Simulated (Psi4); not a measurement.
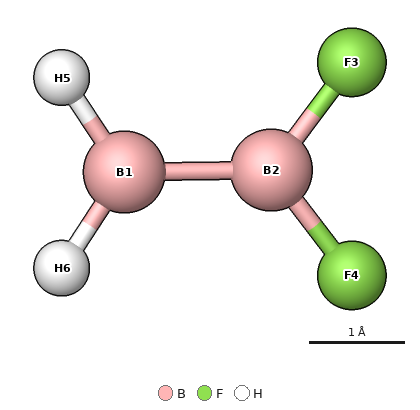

**Figure 1.** The structure as given in the input (ball-and-stick view, seen at a tilt; atoms are numbered from 1 in the order of the input). Bond lengths as drawn: B–B 1.57 Å, B–F 1.42 Å and B–H 1.21 Å.

## Run report: B$_{2}$H$_{2}$F$_{2}$ (charge −1), field calculation (part 1 of 2)

System: B$_{2}$H$_{2}$F$_{2}$, charge −1, multiplicity 2.
Method: OMP3/DZ, UHF, DKH2, in an applied electric field (Psi4 1.11).

The geometry comes from this level: GFN2-xTB.

## The input (calc.in)
```
memory 1.6 GB

molecule {
  -1 2
  B     -0.328080     0.752540    -0.220650
  B      0.279650    -0.638840     0.187100
  F     -0.051890    -1.911440    -0.340810
  F      1.272820    -0.892150     1.164420
  H     -1.179650     0.888680    -1.067510
  H      0.007150     1.801210     0.277450
  units angstrom
  symmetry c1
  no_reorient
  no_com
}

set reference uhf
set scf_type df
set mp_type conv
set perturb_h true
set perturb_with dipole
set perturb_dipole [-0.0, -0.01, -0.0]
set relativistic dkh
set dkh_order 2

result = energy("omp3/DZ")
```

Run on 1 thread of Intel Xeon @ 2.50GHz (Skylake/Cascade Lake), 16 GiB of memory available, shared host.

Run as:
```bash
psi4 -n 1 calc.in calc.out
```

## Log
```
Psi4 1.11 release

Relativistic analytic gradients are not implemented yet, re-routing to finite differences.

   => Loading Basis Set <=

    Name: DZ
    Role: ORBITAL
    Keyword: BASIS

         ---------------------------------------------------------
                                   SCF
                              UHF Reference
                        1 Threads,   1525 MiB Core
         ---------------------------------------------------------

  ==> Geometry <==

    Molecular point group: c1
    Full point group: C1

    Geometry (in Angstrom), charge = -1, multiplicity = 2:

       Center              X                  Y                   Z               Mass
    ------------   -----------------  -----------------  -----------------  -----------------
         B           -0.328080000000     0.752540000000    -0.220650000000    11.009305360000
         B            0.279650000000    -0.638840000000     0.187100000000    11.009305360000
         F           -0.051890000000    -1.911440000000    -0.340810000000    18.998403162730
         F            1.272820000000    -0.892150000000     1.164420000000    18.998403162730
         H           -1.179650000000     0.888680000000    -1.067510000000     1.007825032230
         H            0.007150000000     1.801210000000     0.277450000000     1.007825032230

  Running in c1 symmetry.

  Rotational constants: A =      0.33646  B =      0.14837  C =      0.10297 [cm^-1]
  Rotational constants: A =  10086.92405  B =   4448.08529  C =   3086.85820 [MHz]
  Nuclear repulsion =   91.663749504440332

  Charge       = -1
  Multiplicity = 2
  Electrons    = 31
  Nalpha       = 16
  Nbeta        = 15

  ==> Algorithm <==

  SCF Algorithm Type is DF.
  DIIS enabled.
  MOM disabled.
  Fractional occupation disabled.
  Guess Type is SAD.
  Energy threshold   = 1.00e-08
  Density threshold  = 1.00e-08
  Integral threshold = 1.00e-12

  ==> Primary Basis <==

  Basis Set: DZ
    Blend: DZ
    Number of shells: 28
    Number of basis functions: 44
    Number of Cartesian functions: 44
    Spherical Harmonics?: false
    Max angular momentum: 1

   => Loading Basis Set <=

    Name: (DZ AUX)
    Role: JKFIT
    Keyword: DF_BASIS_SCF

   => Loading Basis Set <=

    Name: (DZ AUX)
    Role: DECON
    Keyword: BASIS_RELATIVISTIC

  ==> Integral Setup <==

  DFHelper Memory: AOs need 0.008 GiB; user supplied 1.118 GiB.
  SCF_SUBTYPE=INCORE selected. In-core MEM_DF algorithm will be used.
  Using in-core AOs.

  ==> MemDFJK: Density-Fitted J/K Matrices <==

    J tasked:                   Yes
    K tasked:                   Yes
    wK tasked:                   No
    Memory [MiB]:              1144
    Algorithm:                 Core
    Schwarz Cutoff:           1E-12
    Mask sparsity (%):       1.6529
    Fitting Condition:        1E-10

   => Auxiliary Basis Set <=

  Basis Set: (DZ AUX)
    Blend: DEF2-UNIVERSAL-JKFIT
    Number of shells: 112
    Number of basis functions: 404
    Number of Cartesian functions: 404
    Spherical Harmonics?: false
    Max angular momentum: 4

  Perturbing V by -0.010000 mu(y).
    Computing 2-order Douglas-Kroll-Hess integrals.
    Adding Douglas-Kroll-Hess corrections to the potential integrals.
  Minimum eigenvalue in the overlap matrix is 8.8070885689E-03.
  Reciprocal condition number of the overlap matrix is 2.0264753772E-03.
    Using symmetric orthogonalization.

  ==> Pre-Iterations <==

  SCF Guess: Superposition of Atomic Densities via on-the-fly atomic UHF (no occupation information).

   -------------------------
    Irrep   Nso     Nmo
   -------------------------
     A         44      44
   -------------------------
    Total      44      44
   -------------------------

  ==> Iterations <==

                           Total Energy        Delta E     RMS |[F,P]|

   @DF-UHF iter SAD:  -248.30541065624135   -2.48305e+02   0.00000e+00
   @DF-UHF iter   1:  -249.59181875898565   -1.28641e+00   9.48847e-03 DIIS/ADIIS
   @DF-UHF iter   2:  -249.66094625976245   -6.91275e-02   5.33232e-03 DIIS/ADIIS
   @DF-UHF iter   3:  -249.67855459853979   -1.76083e-02   6.58754e-04 DIIS/ADIIS
   @DF-UHF iter   4:  -249.67922319688304   -6.68598e-04   1.97539e-04 DIIS/ADIIS
   @DF-UHF iter   5:  -249.67933825476194   -1.15058e-04   6.17879e-05 DIIS
   @DF-UHF iter   6:  -249.67935325339067   -1.49986e-05   2.07340e-05 DIIS
   @DF-UHF iter   7:  -249.67935504464356   -1.79125e-06   7.93545e-06 DIIS
   @DF-UHF iter   8:  -249.67935522774857   -1.83105e-07   3.95301e-06 DIIS
   @DF-UHF iter   9:  -249.67935527838628   -5.06377e-08   1.38246e-06 DIIS
   @DF-UHF iter  10:  -249.67935528703396   -8.64767e-09   4.13131e-07 DIIS
   @DF-UHF iter  11:  -249.67935528789431   -8.60354e-10   1.13237e-07 DIIS
   @DF-UHF iter  12:  -249.67935528796352   -6.92069e-11   5.47933e-08 DIIS
   @DF-UHF iter  13:  -249.67935528798643   -2.29079e-11   1.78208e-08 DIIS
   @DF-UHF iter  14:  -249.67935528798881   -2.38742e-12   4.79435e-09 DIIS
  Energy and wave function converged.

  ==> Post-Iterations <==

   @Spin Contamination Metric:   4.807873583E-03
   @S^2 Expected:                7.500000000E-01
   @S^2 Observed:                7.548078736E-01
   @S   Expected:                5.000000000E-01
   @S   Observed:                5.000000000E-01

    Orbital Energies [Eh]
    ---------------------

    Alpha Occupied:

       1A    -26.112606     2A    -26.101637     3A     -7.505133
       4A     -7.351094     5A     -1.417067     6A     -1.374997
       7A     -0.603836     8A     -0.531434     9A     -0.503279
      10A     -0.495433    11A     -0.447629    12A     -0.447219
      13A     -0.417648    14A     -0.261970    15A     -0.240819
      16A     -0.066846

    Alpha Virtual:

      17A      0.344359    18A      0.352035    19A      0.403963
      20A      0.419392    21A      0.446786    22A      0.456958
      23A      0.514765    24A      0.584532    25A      0.599687
      26A      0.655466    27A      0.766517    28A      0.873921
      29A      0.936679    30A      1.037906    31A      1.270285
      32A      1.296380    33A      1.386909    34A      1.396212
      35A      1.497681    36A      1.562335    37A      1.627291
      38A      1.734426    39A      2.292347    40A      2.342411
      41A     15.959980    42A     16.207763    43A     54.541455
      44A     54.552634

    Beta Occupied:

       1A    -26.110834     2A    -26.099822     3A     -7.501141
       4A     -7.344508     5A     -1.411949     6A     -1.370213
       7A     -0.589167     8A     -0.513349     9A     -0.501104
      10A     -0.474785    11A     -0.429285    12A     -0.424868
      13A     -0.416313    14A     -0.247412    15A     -0.237646

    Beta Virtual:

      16A      0.262750    17A      0.353335    18A      0.387823
      19A      0.409873    20A      0.424224    21A      0.450112
      22A      0.511725    23A      0.537796    24A      0.618483
      25A      0.661247    26A      0.677490    27A      0.784428
      28A      0.881902    29A      0.947458    30A      1.050868
      31A      1.271680    32A      1.306525    33A      1.387729
      34A      1.405815    35A      1.500015    36A      1.563120
      37A      1.624816    38A      1.731265    39A      2.298442
      40A      2.344304    41A     15.963328    42A     16.211918
      43A     54.542601    44A     54.553807

    Final Occupation by Irrep:
              A
    DOCC [    15 ]
    SOCC [     1 ]
    NA   [    16 ]
    NB   [    15 ]

  @DF-UHF Final Energy:  -249.67935528798881

   => Energetics <=

    Nuclear Repulsion Energy =             91.6637495044403323
    One-Electron Energy =                -535.1351686420680380
    Two-Electron Energy =                 193.7920638496389074
    Total Energy =                       -249.6793552879888125

  UHF NO Occupations:
  HONO-2 :   14  A 1.9995388
  HONO-1 :   15  A 1.9986453
  HONO-0 :   16  A 1.0000000
  LUNO+0 :   17  A 0.0013547
  LUNO+1 :   18  A 0.0004612
  LUNO+2 :   19  A 0.0004132
  LUNO+3 :   20  A 0.0000962

Computation Completed

Properties will be evaluated at   0.000000,   0.000000,   0.000000 [a0]

Properties computed using the SCF density matrix

 Multipole Moments:

 ------------------------------------------------------------------------------------
     Multipole            Electronic (a.u.)      Nuclear  (a.u.)        Total (a.u.)
 ------------------------------------------------------------------------------------

 L = 1.  Multiply by 2.5417464519 to convert [e a0] to [Debye]
 Dipole X            :        -18.3769521           18.0917088           -0.2852433
 Dipole Y            :         42.4102668          -41.5246907            0.8855761
 Dipole Z            :        -12.3883477           12.1975774           -0.1907703
 Magnitude           :                                                    0.9497379

 ------------------------------------------------------------------------------------

	total time  =          1 seconds =       0.02 minutes
   => Loading Basis Set <=

    Name: (DZ AUX)
    Role: DECON
    Keyword: BASIS_RELATIVISTIC

 MINTS: Wrapper to libmints.

   Calculation information:
      Number of threads:                 1
      Number of atoms:                   6
      Number of AO shells:              28
      Number of SO shells:              28
      Number of primitives:             64
      Number of atomic orbitals:        44
      Number of basis functions:        44

      Number of irreps:                  1
      Integral cutoff                 1.00e-12
      Number of functions per irrep: [  44 ]

 OEINTS: Overlap, kinetic, potential, dipole, and quadrupole integrals
         stored in file 35.

      Computing two-electron integrals...done
      Computed 463767 non-zero two-electron integrals.
        Stored in file 33.
```

Run time: the Psi4 run behind this (6 atoms in its input) needed 16 s on one thread of Intel Xeon Platinum 8259CL (Skylake/Cascade Lake). The machine was shared, so the time is rough.
